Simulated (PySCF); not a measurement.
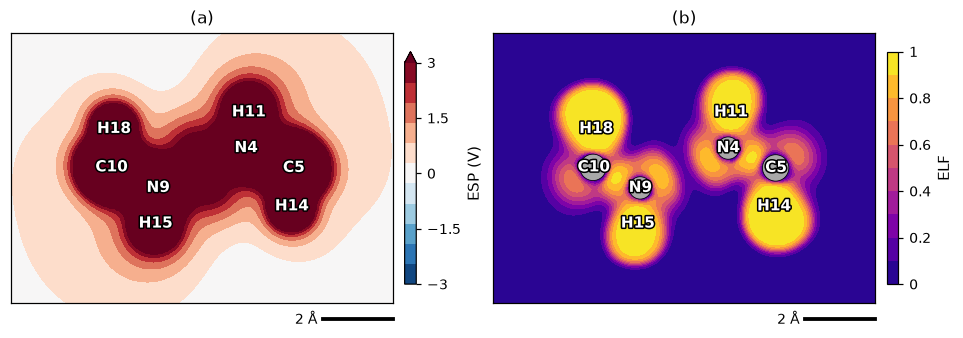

The picture shows: C$_{2}$H$_{12}$Al$_{2}$N$_{2}$. (a) molecular electrostatic potential; (b) electron localisation function on the plane of atoms N4, C5 and H14. Grey discs cover the atomic cores in the ELF map.

Geometry: PBE0-D3(BJ)/def2-SVP.

Computed with PySCF 2.14.0, PBE0/pcSseg-1 Al:pcSseg-2, SCF density, gas phase, non-relativistic.

```yaml
atoms:
  - { symbol: Al, position_ang: [0.2989, 1.1513, -0.7473] }
  - { symbol: H, position_ang: [1.7809, 1.7431, -0.6692] }
  - { symbol: H, position_ang: [-0.8592, 1.7992, -1.6361] }
  - { symbol: N, position_ang: [-0.3929, 0.7887, 1.0620] }
  - { symbol: C, position_ang: [-1.6793, 1.3841, 1.4469] }
  - { symbol: Al, position_ang: [-0.3217, -1.1561, 0.7447] }
  - { symbol: H, position_ang: [0.8254, -1.8171, 1.6382] }
  - { symbol: H, position_ang: [-1.8097, -1.7294, 0.6534] }
  - { symbol: N, position_ang: [0.3877, -0.7926, -1.0582] }
  - { symbol: C, position_ang: [1.6843, -1.3767, -1.4264] }
  - { symbol: H, position_ang: [0.3126, 1.0459, 1.7557] }
  - { symbol: H, position_ang: [-1.6242, 2.4833, 1.4987] }
  - { symbol: H, position_ang: [-2.0306, 1.0094, 2.4218] }
  - { symbol: H, position_ang: [-2.4424, 1.1265, 0.6985] }
  - { symbol: H, position_ang: [-0.3062, -1.0561, -1.7606] }
  - { symbol: H, position_ang: [2.0370, -1.0102, -2.4038] }
  - { symbol: H, position_ang: [1.6435, -2.4773, -1.4636] }
  - { symbol: H, position_ang: [2.4395, -1.0991, -0.6770] }
```

> What does the map show?

- The section cuts through N, C and H sites.
- C–N (1.47 Å): the ELF peaks at about 0.90 between the atoms, as expected for localised, covalent bonding.
- N–H (1.02 Å): the ELF climbs to about 1 towards the hydrogen, as it does in any bond to H: a covalent bond by its length.
- C–H (1.10 Å): the ELF climbs to about 1 towards the hydrogen: a covalent bond by its length.
- The potential has no marked negative region in this plane.

Cost: the PBE0/pcSseg-1 Al:pcSseg-2 NMR shielding run behind this (18 atoms in its input) took 38 s on one thread of Arm Neoverse V1, with a peak memory of 1.1 GiB. The host was shared, so the time is rough.
